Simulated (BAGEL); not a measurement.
# HF/6-31G(d) (density fitting with qzvpp-jkfit, spherical functions) run of CuNH4S (SMILES [NH3]->[Cu][SH])

Aim: the vertical singlet–triplet gap of CuNH4S at HF/6-31G* (density fitting with qzvpp-jkfit, spherical functions), from 2 runs. 

The calculation is run with BAGEL 1.2.2.

5 further runs of the same task are left out: 4 that didn't finish, 1 set aside as unsound or not needed.

### Step 1. The molecule

CuNH4S: 7 atoms, total charge 0, spin state singlet. SMILES: `[NH3]->[Cu][SH]`. The shape comes from GFN2-xTB, which is rough for such elements, and wasn't checked as a minimum. This is one conformer, not always the lowest.

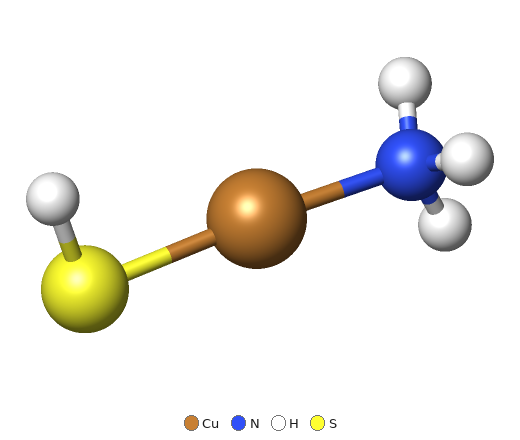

The structure, seen from a chosen angle (copper orange, nitrogen blue, hydrogen white, sulfur yellow).

### Step 2. The energy at HF/6-31G(d) (density fitting with qzvpp-jkfit, spherical functions)

input.json reads:

```json
{ "bagel": [

{
  "title": "molecule",
  "basis": "6-31gs.json",
  "df_basis": "qzvpp-jkfit",
  "angstrom": true,
  "geometry": [
    { "atom": "Cu", "xyz": [       0.124220,       0.057130,      -0.597190 ] },
    { "atom": "N", "xyz": [       0.150950,       0.051870,       1.324490 ] },
    { "atom": "H", "xyz": [       1.020680,       0.476340,       1.635230 ] },
    { "atom": "H", "xyz": [       0.098490,      -0.903470,       1.668650 ] },
    { "atom": "H", "xyz": [      -0.634620,       0.587300,       1.685380 ] },
    { "atom": "S", "xyz": [       0.223510,       0.112160,      -2.748300 ] },
    { "atom": "H", "xyz": [      -0.983220,      -0.381330,      -2.968250 ] }
  ]
},

{
  "title": "hf",
  "charge": 0
},

{
  "title": "print",
  "file": "orbitals.molden",
  "orbitals": true
}

]}
```

The basis set 6-31G* is read from a file made from the Basis Set Exchange's data (not shown).

Started as:

```
BAGEL_NUM_THREADS=1 BAGEL input.json > input.out
```

Output:

```text
* using 1 threads per process

  ===============================================================
  ===============================================================

  *** Geometry ***

  { "atom" : "Cu", "xyz" : [      0.234742,      0.107960,     -1.128526 ] },
  { "atom" : "N", "xyz" : [      0.285254,      0.098020,      2.502923 ] },
  { "atom" : "H", "xyz" : [      1.928806,      0.900152,      3.090137 ] },
  { "atom" : "H", "xyz" : [      0.186119,     -1.707311,      3.153291 ] },
  { "atom" : "H", "xyz" : [     -1.199258,      1.109836,      3.184907 ] },
  { "atom" : "S", "xyz" : [      0.422373,      0.211952,     -5.193534 ] },
  { "atom" : "H", "xyz" : [     -1.858017,     -0.720609,     -5.609180 ] },

  Number of auxiliary basis functions:      541

  Since a DF basis is specified, we compute 2- and 3-index integrals:
    o Being stored without compression. Storage requirement is 0.024 GB

  Number of basis functions:       74
  Number of electrons      :       56

    * METHOD: MOLECULE                             0.33

  *** RHF ***

  === Nuclear Repulsion ===
   234.0348012858

      * DIIS with orbital gradients will be used.

  === RHF iteration (6-31gs.json) ===
      0      -2092.48734192          0.03476840           0.09
      1      -2091.79128894          0.05679777           0.08
      2      -2092.94398358          0.00589954           0.08
      3      -2092.95921265          0.00166526           0.09
      4      -2092.96129438          0.00042403           0.09
      5      -2092.96166628          0.00019628           0.09
      6      -2092.96172977          0.00008943           0.09
      7      -2092.96174279          0.00003944           0.08
      8      -2092.96174518          0.00000901           0.08
      9      -2092.96174535          0.00000601           0.08
     10      -2092.96174539          0.00000159           0.07
     11      -2092.96174539          0.00000053           0.08
     12      -2092.96174539          0.00000018           0.07
     13      -2092.96174539          0.00000010           0.08
     14      -2092.96174539          0.00000003           0.08
     15      -2092.96174539          0.00000001           0.08
     16      -2092.96174539          0.00000001           0.08
    * SCF iteration converged.

    * Permanent dipole moment:
           (    0.353013,     0.172488,    -3.702896) a.u.

    * METHOD: HF                                   1.60

    * METHOD: PRINT                                0.01

  ===============================================================
```

It took 2.1 s on 1 thread of Arm Neoverse V1, shared host; peak memory 0.12 GiB.

### Step 3. The triplet, same level

job.json reads:

```json
{ "bagel": [

{
  "title": "molecule",
  "basis": "6-31gs.json",
  "df_basis": "qzvpp-jkfit",
  "angstrom": true,
  "geometry": [
    { "atom": "Cu", "xyz": [    0.124220,    0.057130,   -0.597190 ] },
    { "atom": "N", "xyz": [    0.150950,    0.051870,    1.324490 ] },
    { "atom": "H", "xyz": [    1.020680,    0.476340,    1.635230 ] },
    { "atom": "H", "xyz": [    0.098490,   -0.903470,    1.668650 ] },
    { "atom": "H", "xyz": [   -0.634620,    0.587300,    1.685380 ] },
    { "atom": "S", "xyz": [    0.223510,    0.112160,   -2.748300 ] },
    { "atom": "H", "xyz": [   -0.983220,   -0.381330,   -2.968250 ] }
  ]
},
{
  "title": "uhf",
  "nopen": 2
},
{
  "title": "print",
  "file": "orbitals.molden",
  "orbitals": true
}

]}
```

The basis set 6-31G* is read from a file made from the Basis Set Exchange's data (not shown).

Started as:

```
BAGEL_NUM_THREADS=1 BAGEL job.json > job.out
```

Output:

```text
* using 1 threads per process

  ===============================================================
  ===============================================================

  *** Geometry ***

  { "atom" : "Cu", "xyz" : [      0.234742,      0.107960,     -1.128526 ] },
  { "atom" : "N", "xyz" : [      0.285254,      0.098020,      2.502923 ] },
  { "atom" : "H", "xyz" : [      1.928806,      0.900152,      3.090137 ] },
  { "atom" : "H", "xyz" : [      0.186119,     -1.707311,      3.153291 ] },
  { "atom" : "H", "xyz" : [     -1.199258,      1.109836,      3.184907 ] },
  { "atom" : "S", "xyz" : [      0.422373,      0.211952,     -5.193534 ] },
  { "atom" : "H", "xyz" : [     -1.858017,     -0.720609,     -5.609180 ] },

  Number of auxiliary basis functions:      541

  Since a DF basis is specified, we compute 2- and 3-index integrals:
    o Being stored without compression. Storage requirement is 0.024 GB

  Number of basis functions:       74
  Number of electrons      :       56

    * METHOD: MOLECULE                             0.33

  *** Open-shell HF ***

  === Nuclear Repulsion ===
   234.0348012858

      * DIIS with orbital gradients will be used.

  === UHF iteration (6-31gs.json) ===
      0      -2092.24161522          0.07215154           0.16
      1      -2075.75175813          0.30460854           0.15
      2      -2070.85379656          0.29232914           0.15
      3      -2091.21142711          0.09142793           0.15
      4      -2090.06841654          0.10591332           0.16
      5      -2092.59557267          0.03580885           0.15
      6      -2092.73213370          0.02075941           0.15
      7      -2092.79510372          0.00741354           0.15
      8      -2092.80166018          0.00153911           0.15
      9      -2092.80327861          0.00088481           0.15
     10      -2092.80482134          0.00055950           0.15
     11      -2092.80571031          0.00038928           0.15
     12      -2092.80637804          0.00025906           0.15
     13      -2092.80681825          0.00025306           0.15
     14      -2092.80678581          0.00025467           0.17
     15      -2092.80689470          0.00025512           0.16
     16      -2092.80741755          0.00021471           0.15
     17      -2092.80788358          0.00017899           0.15
     18      -2092.80766200          0.00034244           0.15
     19      -2092.80822250          0.00029754           0.15
     20      -2092.80825111          0.00008844           0.15
     21      -2092.80825291          0.00017619           0.15
     22      -2092.80829613          0.00015926           0.15
     23      -2092.80830651          0.00008677           0.15
     24      -2092.80832421          0.00005523           0.15
     25      -2092.80834943          0.00005720           0.15
     26      -2092.80835500          0.00005175           0.15
[... 56 lines of this table left out ...]
     83      -2092.80839094          0.00000008           0.15
     84      -2092.80839094          0.00000007           0.16
     85      -2092.80839094          0.00000007           0.15
     86      -2092.80839094          0.00000007           0.16
     87      -2092.80839094          0.00000007           0.15
     88      -2092.80839094          0.00000007           0.15
     89      -2092.80839094          0.00000007           0.15
     90      -2092.80839094          0.00000005           0.15
     91      -2092.80839094          0.00000004           0.16
     92      -2092.80839094          0.00000002           0.15
     93      -2092.80839094          0.00000002           0.17
     94      -2092.80839094          0.00000001           0.16
     95      -2092.80839094          0.00000001           0.16
    * SCF iteration converged.

    * S^2 (UHF) is 2.1021

    * Permanent dipole moment:
           (   -1.175613,    -0.479120,    -0.428641) a.u.

    * METHOD: UHF                                 15.17

    * METHOD: PRINT                                0.02

  ===============================================================
```

Wall time 16 s (1 thread of Arm Neoverse V1, shared host); peak memory 0.12 GiB.

### Step 4. Summary of results

Level: HF/6-31G* (density fitting with qzvpp-jkfit, spherical functions).

```
                                        quantity           value
                           singlet: total energy  -2092.96175 Eh
                          singlet: dipole moment          9.46 D
                            singlet: HOMO energy        -7.90 eV
                            singlet: LUMO energy         2.31 eV
                          singlet: HOMO–LUMO gap        10.20 eV
                           triplet: total energy  -2092.80839 Eh
                          triplet: dipole moment          3.41 D
                                   triplet: ⟨S²⟩           2.102
vertical energy of the triplet above the singlet        4.173 eV
```

What this shows: At this shape the triplet lies 4.17 eV (403 kJ/mol) above the singlet. ⟨S²⟩ (triplet) is 2.10 where a pure triplet has 2.00: the reference is spin-contaminated.
